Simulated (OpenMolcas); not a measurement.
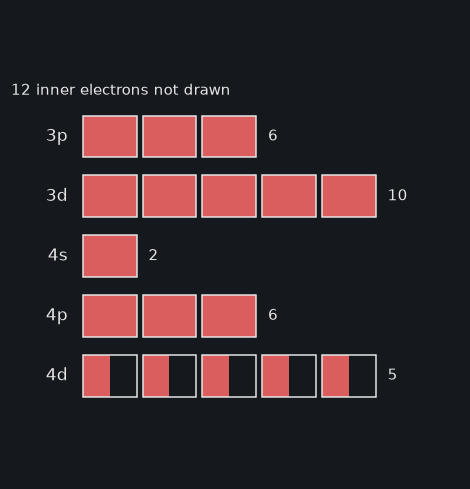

The outer shells of the leading configuration of the lowest level: a box for each of the 2l + 1 orbitals, shaded by the share of the shell that is filled, with the electron count at the right.

**Ru³⁺ complex: multiconfigurational calculation (part 1 of 2)**

Ru³⁺ with 6 ligands (F; octahedron, 1.99 Å), embedded in Cs2NaYF6 by model potentials and point charges, whose field is part of the energies. Computed at this level: state-averaged CASSCF, active space 5 electrons in the shell 4d, basis ANO-RCC-VTZP on the metal and ANO-RCC-VDZP on the ligands, DKH2 scalar Hamiltonian, spin-orbit coupling by RASSI with atomic mean-field integrals (OpenMolcas).

## Input
```
&GATEWAY
Basis set
Ru.ANO-RCC-VTZP.
Ru1 0.0 0.0 0.0 Angstrom
End of basis
Basis set
F.ANO-RCC-VDZP.
L1 1.990000 0.000000 0.000000 Angstrom
L2 0.000000 1.990000 0.000000 Angstrom
L3 0.000000 0.000000 1.990000 Angstrom
End of basis
Basis set
Na.EMB-AIMP.Ruiperez.7s4p.1s1p.ECP.Cs2NaYF6.
PseudoCharge
* 3 symmetry-unique lattice sites within 7.6 angstrom
End of basis
Basis set
Cs.EMB-AIMP.Ruiperez.0s.0s.ECP.Cs2NaYF6.
PseudoCharge
* 16 symmetry-unique lattice sites within 7.6 angstrom
End of basis
Basis set
F.EMB-AIMP.Ruiperez.0s.0s.ECP.Cs2NaYF6.
PseudoCharge
* 27 symmetry-unique lattice sites within 7.6 angstrom
End of basis
Basis set
Y.EMB-AIMP.Ruiperez.0s.0s.ECP.Cs2NaYF6.
PseudoCharge
* 6 symmetry-unique lattice sites within 7.6 angstrom
End of basis
Symmetry
XYZ
AngMom=0.0 0.0 0.0
AMFI
RICD
XField
1537 Angstrom 0
* Evjen-weighted lattice charges
&SEWARD
&RASSCF
FileOrb=start.orb
Symmetry=1
Spin=6
nActEl=5 0 0
Inactive=24 24
Ras2=5 0
CIRoot=1 1 1
SDav=1
CIMx=300
Iter=150 100
PrWF=0.3
OrbListing=Nothing
MaxOrb=0
LevShft=1.0
>>> COPY $Project.JobIph JOB001
&RASSCF
FileOrb=start.orb
Symmetry=1
Spin=4
nActEl=5 0 0
Inactive=24 24
Ras2=5 0
CIRoot=24 24 1
SDav=24
CIMx=300
Iter=150 100
PrWF=0.3
OrbListing=Nothing
MaxOrb=0
LevShft=1.0
>>> COPY $Project.JobIph JOB002
&RASSCF
FileOrb=start.orb
Symmetry=1
Spin=2
nActEl=5 0 0
Inactive=24 24
Ras2=5 0
CIRoot=75 75 1
SDav=75
CIMx=300
Iter=150 100
PrWF=0.3
OrbListing=Nothing
MaxOrb=0
LevShft=1.0
>>> COPY $Project.JobIph JOB003
&RASSI
NrOfJobIphs=3 1 24 75
1
1 2 3 4 5 6 7 8 9 10 11 12 13 14 15 16 17 18 19 20 21 22 23 24
1 2 3 4 5 6 7 8 9 10 11 12 13 14 15 16 17 18 19 20 21 22 23 24 25 26 27
28 29 30 31 32 33 34 35 36 37 38 39 40 41 42 43 44 45 46 47 48 49 50 51
52 53 54 55 56 57 58 59 60 61 62 63 64 65 66 67 68 69 70 71 72 73 74 75
IphNames
JOB001
JOB002
JOB003
EJob
SpinOrbit
DIPRint=1.0
SOCoupling=1000.0
Subsets=2
Property=9
'ANGMOM' 1 'ANGMOM' 2 'ANGMOM' 3 'MLTPL  1' 1 'MLTPL  1' 2 'MLTPL  1' 3
'AMFI' 1 'AMFI' 2 'AMFI' 3
SOProperty=3
'ANGMOM' 1 'ANGMOM' 2 'ANGMOM' 3
```

The file start.orb holds starting orbitals from an earlier step. A driver script formed the levels outside the program, from RASSI's spin-orbit matrix and the active-space energies, averaged over the components of each term or state.

Hardware: 1 thread of Arm Neoverse V2, 24 GiB of memory available, shared host.

Command:
```bash
OMP_NUM_THREADS=1 MOLCAS_MEM=2457 MOLCAS_PROJECT=a pymolcas a.inp > a.log  # once for each step of the input, in one work folder
```

## Log (extracts)
```
--- SEWARD ---
Basis set label: RU.ANO-RCC...7S6P4D2F1G.

      Electronic valence basis set:
      ------------------
      Associated Effective Charge  44.000000 au
      Associated Actual Charge     44.000000 au
      Nuclear Model: Point charge

      Shell  nPrim  nBasis  Cartesian Spherical Contaminant
         s      21       7        X
         p      18       6        X
         d      13       4                 X
         f       6       2                 X
         g       4       1                 X
                  Relativistic Douglas-Kroll-Hess integrals:
                    - DKH order of Hamiltonian: 2
                    - DKH order of Properties : 0
                  Atomic mean-field integrals
--- RASSCF ---
Wave function specifications:
      -----------------------------

      Number of closed shell electrons          96
      Number of electrons in active shells       5
      Max number of holes in RAS1 space          0
      Max nr of electrons in RAS3 space          0
      Number of inactive orbitals               48
      Number of active orbitals                  5
      Number of secondary orbitals             123
      Spin quantum number                      2.5
      State symmetry                             1
Orbital specifications:
      -----------------------

      Symmetry species                           1   2
                                                ag  au
      Frozen orbitals                            0   0
      Inactive orbitals                         24  24
      Active orbitals                            5   0
      RAS1 orbitals                              0   0
      RAS2 orbitals                              5   0
      RAS3 orbitals                              0   0
      Secondary orbitals                        61  62
      Deleted orbitals                           0   0
      Number of basis functions                 90  86
      Number of CSFs                             1
      Number of root(s) required                 1
      Iter CI   SX   CI       RASSCF       Energy    max ROT     max BLB   max BLB  Level Ln srch  Step   QN
          iter iter root      energy       change     param      element    value   shift minimum  type update
 Nr of preliminary CI iterations:   1
      Total energies have been shifted. Add                -5000.00 au
        1   1   11    1  -124.81127597    0.00E+00  -8.45E-02   23  68 2 -2.97E-01*  1.07   0.00    SX    NO
        2   1   12    1  -125.67069734   -8.59E-01* -7.49E-02   24  27 1  9.32E-02*  0.75   0.00    SX    NO
        3   1   12    1  -125.77576673   -1.05E-01* -3.03E-02   11  52 1  3.59E-02*  0.63   0.00    SX    NO
        4   1   11    1  -125.78906625   -1.33E-02* -1.45E-02   24  27 1  1.70E-02*  0.62   0.00    SX    NO
        5   1   10    1  -125.79134764   -2.28E-03* -1.10E-02   24  27 1  7.81E-03*  0.61   1.80    LS   YES
        6   1   10    1  -125.79191009   -5.62E-04*  2.34E-03   28  34 1 -3.59E-03*  0.60   1.05    QN   YES
        7   1   10    1  -125.79202057   -1.10E-04*  1.17E-03    9  44 2 -1.92E-03*  0.60   1.24    QN   YES
        8   1    9    1  -125.79203985   -1.93E-05*  2.12E-04    7  45 2 -2.85E-04*  0.60   1.10    QN   YES
        9   1    8    1  -125.79204106   -1.21E-06*  1.45E-04   24  44 2 -1.42E-04*  0.60   1.69    LS   YES
       10   1    8    1  -125.79204122   -1.52E-07* -8.48E-05    4  46 1  1.60E-04*  0.60   0.77    QN   YES
       11   1    7    1  -125.79204141   -1.93E-07* -3.13E-05    9  44 2  5.56E-05   0.60   1.30    QN   YES
       12   1    5    1  -125.79204143   -2.11E-08* -7.11E-06   12  53 1 -9.49E-06   0.60   1.09    QN   YES
       13   1    5    1  -125.79204143   -7.39E-10   1.48E-06   24  69 2 -3.12E-06   0.60   2.50    QN   YES
      Convergence after 13 iterations
       14   1    5    1  -125.79204143   -1.96E-10   1.48E-06   12  30 1  8.34E-07   0.60   2.50    QN   YES
      Natural orbitals and occupation numbers for root  1
      sym 1:   1.000000   1.000000   1.000000   1.000000   1.000000
::    RASSCF root number  1 Total energy:  -5125.79204143
--- RASSCF ---
Wave function specifications:
      -----------------------------

      Number of closed shell electrons          96
      Number of electrons in active shells       5
      Max number of holes in RAS1 space          0
      Max nr of electrons in RAS3 space          0
      Number of inactive orbitals               48
      Number of active orbitals                  5
      Number of secondary orbitals             123
      Spin quantum number                      1.5
      State symmetry                             1
Orbital specifications:
      -----------------------

      Symmetry species                           1   2
                                                ag  au
      Frozen orbitals                            0   0
      Inactive orbitals                         24  24
      Active orbitals                            5   0
      RAS1 orbitals                              0   0
      RAS2 orbitals                              5   0
      RAS3 orbitals                              0   0
      Secondary orbitals                        61  62
      Deleted orbitals                           0   0
      Number of basis functions                 90  86
      Number of CSFs                            24
      Number of root(s) required                24
      Iter CI   SX   CI       RASSCF       Energy    max ROT     max BLB   max BLB  Level Ln srch  Step   QN
          iter iter root      energy       change     param      element    value   shift minimum  type update
 Nr of preliminary CI iterations:   1
      Total energies have been shifted. Add                -5000.00 au
        1   1   11    0  -125.64911601    0.00E+00   1.14E-02   25  31 1 -1.49E-02*  0.61   0.00    SX    NO
        2   1   10    0  -125.65086727   -1.75E-03* -6.44E-03   17  27 1  7.45E-03*  0.61   0.00    SX    NO
        3   1   10    0  -125.65130670   -4.39E-04*  3.23E-03   16  29 1 -3.74E-03*  0.61   0.00    SX    NO
        4   1    9    0  -125.65142692   -1.20E-04* -1.75E-03   17  27 1  2.02E-03*  0.61   0.00    SX    NO
        5   1    9    0  -125.65146074   -3.38E-05* -1.99E-03   17  27 1  1.04E-03*  0.61   2.15    LS   YES
        6   1    8    0  -125.65147416   -1.34E-05* -6.24E-05   10  44 2  2.67E-04*  0.61   1.00    QN   YES
        7   1    7    0  -125.65147434   -1.88E-07*  5.66E-05   18  30 1 -8.56E-05   0.61   1.24    QN   YES
        8   1    6    0  -125.65147440   -5.39E-08*  1.72E-05   18  30 1 -2.82E-05   0.61   1.28    QN   YES
        9   1    5    0  -125.65147440   -4.44E-09   4.36E-06   18  30 1 -6.68E-06   0.61   1.12    QN   YES
      Convergence after  9 iterations
       10   1    5    0  -125.65147440   -3.21E-10   4.36E-06   22  32 2 -2.68E-06   0.61   1.12    QN   YES
      Natural orbitals and occupation numbers for root  1
      sym 1:   1.000081   1.984770   0.015229   1.000575   0.999345
      Natural orbitals and occupation numbers for root  2
      sym 1:   0.015227   1.000079   1.000570   1.984772   0.999352
      Natural orbitals and occupation numbers for root  3
      sym 1:   1.984844   0.999816   1.000177   1.000007   0.015156
::    RASSCF root number  1 Total energy:  -5125.77454586
::    RASSCF root number  2 Total energy:  -5125.77454586
::    RASSCF root number  3 Total energy:  -5125.77454586
::    RASSCF root number  4 Total energy:  -5125.74805865
::    RASSCF root number  5 Total energy:  -5125.74805865
::    RASSCF root number  6 Total energy:  -5125.74805865
::    RASSCF root number  7 Total energy:  -5125.68279068
::    RASSCF root number  8 Total energy:  -5125.68067505
::    RASSCF root number  9 Total energy:  -5125.68067505
::    RASSCF root number 10 Total energy:  -5125.66834486
::    RASSCF root number 11 Total energy:  -5125.66834486
::    RASSCF root number 12 Total energy:  -5125.66834486
::    RASSCF root number 13 Total energy:  -5125.65536884
::    RASSCF root number 14 Total energy:  -5125.65536884
::    RASSCF root number 15 Total energy:  -5125.62021838
::    RASSCF root number 16 Total energy:  -5125.62021838
::    RASSCF root number 17 Total energy:  -5125.62021838
::    RASSCF root number 18 Total energy:  -5125.60855847
::    RASSCF root number 19 Total energy:  -5125.55389024
::    RASSCF root number 20 Total energy:  -5125.55389024
::    RASSCF root number 21 Total energy:  -5125.55389024
::    RASSCF root number 22 Total energy:  -5125.52559158
::    RASSCF root number 23 Total energy:  -5125.52559158
::    RASSCF root number 24 Total energy:  -5125.52559158
--- RASSCF ---
Wave function specifications:
      -----------------------------

      Number of closed shell electrons          96
      Number of electrons in active shells       5
      Max number of holes in RAS1 space          0
      Max nr of electrons in RAS3 space          0
      Number of inactive orbitals               48
      Number of active orbitals                  5
      Number of secondary orbitals             123
      Spin quantum number                      0.5
      State symmetry                             1
Orbital specifications:
      -----------------------

      Symmetry species                           1   2
                                                ag  au
      Frozen orbitals                            0   0
      Inactive orbitals                         24  24
      Active orbitals                            5   0
      RAS1 orbitals                              0   0
      RAS2 orbitals                              5   0
      RAS3 orbitals                              0   0
      Secondary orbitals                        61  62
      Deleted orbitals                           0   0
      Number of basis functions                 90  86
      Number of CSFs                            75
      Number of root(s) required                75
      Iter CI   SX   CI       RASSCF       Energy    max ROT     max BLB   max BLB  Level Ln srch  Step   QN
          iter iter root      energy       change     param      element    value   shift minimum  type update
 Nr of preliminary CI iterations:   1
      Total energies have been shifted. Add                -5000.00 au
        1   1   10    0  -125.56859160    0.00E+00  -6.62E-03   26  32 1 -8.61E-03*  0.60   0.00    SX    NO
        2   1   10    0  -125.56926082   -6.69E-04*  3.61E-03   16  29 1 -4.08E-03*  0.60   0.00    SX    NO
        3   1    9    0  -125.56943510   -1.74E-04*  1.87E-03   16  29 1 -2.02E-03*  0.60   0.00    SX    NO
        4   1    9    0  -125.56948439   -4.93E-05*  1.09E-03   20  26 1 -1.15E-03*  0.60   0.00    SX    NO
        5   1    8    0  -125.56949879   -1.44E-05*  1.32E-03   20  26 1 -6.55E-04*  0.60   2.22    LS   YES
        6   1    7    0  -125.56950485   -6.06E-06*  9.90E-05   12  44 2  1.62E-04*  0.60   0.99    QN   YES
        7   1    7    0  -125.56950498   -1.27E-07*  8.39E-05   18  30 1 -6.77E-05   0.60   1.42    QN   YES
        8   1    5    0  -125.56950502   -4.59E-08* -1.79E-05   12  44 2 -1.84E-05   0.60   1.11    QN   YES
        9   1    5    0  -125.56950503   -1.79E-09  -5.43E-06   22  32 2 -5.98E-06   0.60   1.61    QN   YES
      Convergence after  9 iterations
       10   1    5    0  -125.56950503   -4.64E-10  -5.43E-06   22  32 2 -2.05E-06   0.60   1.61    QN   YES
      Natural orbitals and occupation numbers for root  1
      sym 1:   1.961090   1.023867   0.011423   1.961997   0.041624
      Natural orbitals and occupation numbers for root  2
      sym 1:   1.960874   1.961880   0.041781   1.024060   0.011405
      Natural orbitals and occupation numbers for root  3
      sym 1:   1.027207   1.958726   0.010949   1.958580   0.044538
::    RASSCF root number  1 Total energy:  -5125.81203642
::    RASSCF root number  2 Total energy:  -5125.81203642
::    RASSCF root number  3 Total energy:  -5125.81203642
::    RASSCF root number  4 Total energy:  -5125.72330391
::    RASSCF root number  5 Total energy:  -5125.72330391
::    RASSCF root number  6 Total energy:  -5125.72330391
::    RASSCF root number  7 Total energy:  -5125.72300122
::    RASSCF root number  8 Total energy:  -5125.71289098
::    RASSCF root number  9 Total energy:  -5125.71289098
::    RASSCF root number 10 Total energy:  -5125.71289098
::    RASSCF root number 11 Total energy:  -5125.70477296
::    RASSCF root number 12 Total energy:  -5125.70477296
::    RASSCF root number 13 Total energy:  -5125.68058729
::    RASSCF root number 14 Total energy:  -5125.68058729
::    RASSCF root number 15 Total energy:  -5125.68058729
::    RASSCF root number 16 Total energy:  -5125.66978718
::    RASSCF root number 17 Total energy:  -5125.66978717
::    RASSCF root number 18 Total energy:  -5125.66978717
::    RASSCF root number 19 Total energy:  -5125.65993974
::    RASSCF root number 20 Total energy:  -5125.64426620
::    RASSCF root number 21 Total energy:  -5125.64426620
::    RASSCF root number 22 Total energy:  -5125.63061556
::    RASSCF root number 23 Total energy:  -5125.62418288
::    RASSCF root number 24 Total energy:  -5125.62418288
::    RASSCF root number 25 Total energy:  -5125.62418288
::    RASSCF root number 26 Total energy:  -5125.60850930
::    RASSCF root number 27 Total energy:  -5125.60850930
::    RASSCF root number 28 Total energy:  -5125.59970925
::    RASSCF root number 29 Total energy:  -5125.59970925
::    RASSCF root number 30 Total energy:  -5125.59970925
```

(Continued in part 2.) Outcome of the run: converged.

Run time: the OpenMolcas run behind this (15 atoms in its input) took 54 s on one thread of Arm Neoverse V2. The machine was shared with other jobs.
